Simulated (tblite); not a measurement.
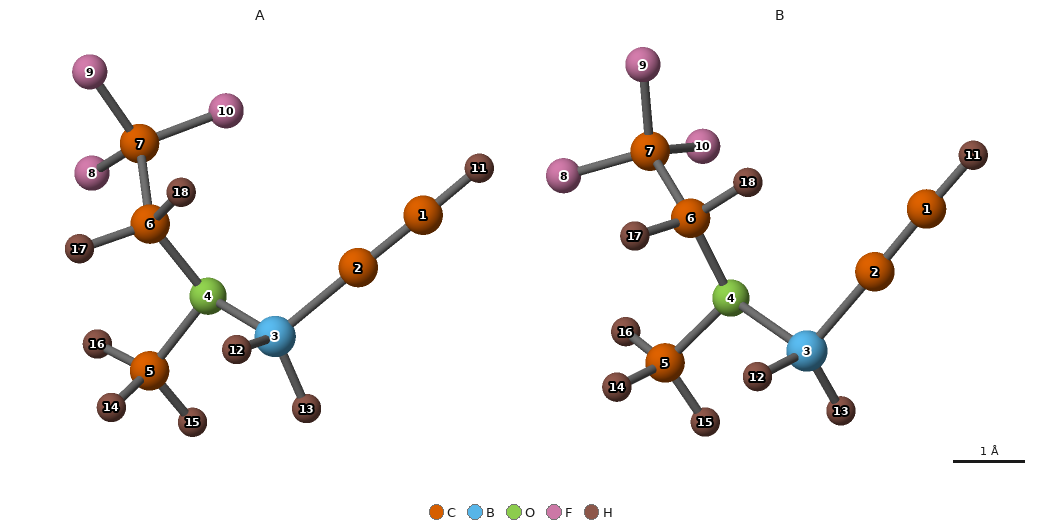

Two geometries of C$_{5}$H$_{8}$BF$_{3}$O, drawn at one scale. One is the start of a relaxation, the other its converged end. A ball-and-stick model, seen at a tilt.

All numbers below come from GFN2-xTB geometry optimisation, gas phase in tblite. 

Q: Which of the two is the end point?

A: Structure B is the relaxed one. The largest move after the best rigid fit is that of F10, 1.14 Å. By element the largest moves are F 1.14 Å, H 0.80 Å, C 0.47 Å, B 0.27 Å, O 0.06 Å. Near-neighbour distances that change, for instance: B3–O4 1.522 → 1.732 Å, C7–F9 1.381 → 1.338 Å, C7–F10 1.373 → 1.333 Å, O4–C6 1.439 → 1.405 Å. Bond angles that change, for instance: O4–B3–H13 110.8° → 102.3°, H12–B3–H13 108.2° → 115.8°, O4–B3–H12 111.2° → 104.0°. Among other motions, groups turn about O4–C6 by about 25°. The energy falls by 13.2 kcal/mol in 140 geometry steps.

The GFN2-xTB geometry optimisation behind this (18 atoms in its input) took 1.6 s on one thread of Arm Neoverse N1, with a peak memory of 0.18 GiB. The host was shared with other jobs.
